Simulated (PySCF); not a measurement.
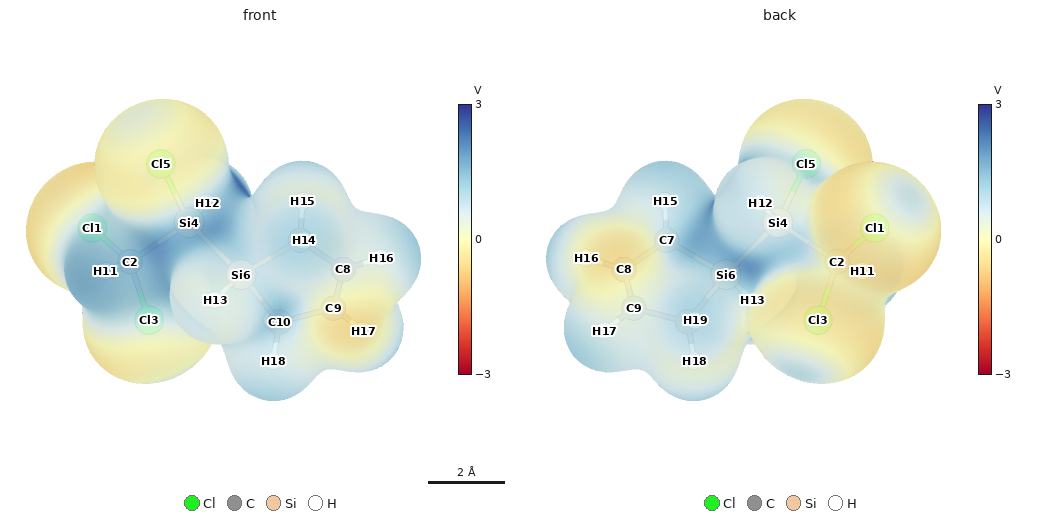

C5H9Cl3Si2. The electrostatic potential painted on the density surface at 0.004 e/bohr³, seen from the front and from behind; red is negative and blue positive.

Geometry: GFN2-xTB.

Computed with PBE0/pcSseg-1, SCF density, gas phase, non-relativistic (PySCF 2.14.0).

```csv
atom,x (Å),y (Å),z (Å)
Cl,-4.5300,-0.9902,-1.0411
C,-3.1246,-0.6712,0.0010
Cl,-2.4172,-2.2150,0.5273
Si,-1.7876,0.3685,-0.9467
Cl,-2.6602,2.1690,-1.1975
Si,0.1163,0.4497,0.3857
C,1.5112,1.5160,-0.3797
C,2.6523,0.5580,-0.5545
C,2.4886,-0.7063,-0.2102
C,1.1680,-1.1482,0.3449
H,-3.5111,-0.1912,0.8999
H,-1.7426,-0.2693,-2.2645
H,-0.1513,0.8712,1.7772
H,1.8210,2.3457,0.2567
H,1.2465,1.9571,-1.3429
H,3.5803,0.9356,-0.9582
H,3.2736,-1.4414,-0.3109
H,1.3107,-1.5912,1.3308
H,0.7463,-1.9376,-0.2793
```

Q: Describe the electrostatic potential map.

A: The most negative region (about −0.6 V) lies over Cl1, C8 and C9, the most positive (about +2.2 V) over Si4. Cl1 shows a σ-hole: about +0.8 V at the tip opposite its bond, against about −0.4 V on its flanks. Cl3 shows a σ-hole: about +1.0 V at the tip opposite its bond, against about 0.0 V on its flanks. Cl5 shows a σ-hole: about +0.4 V at the tip opposite its bond, against about −0.1 V on its flanks.

Run time: the PBE0/pcSseg-1 NMR shielding run behind this (19 atoms in its input) needed 2.5 min of wall time on one thread of Arm Neoverse N1, with a peak memory of 1.1 GiB. The host was shared, so the time is rough.
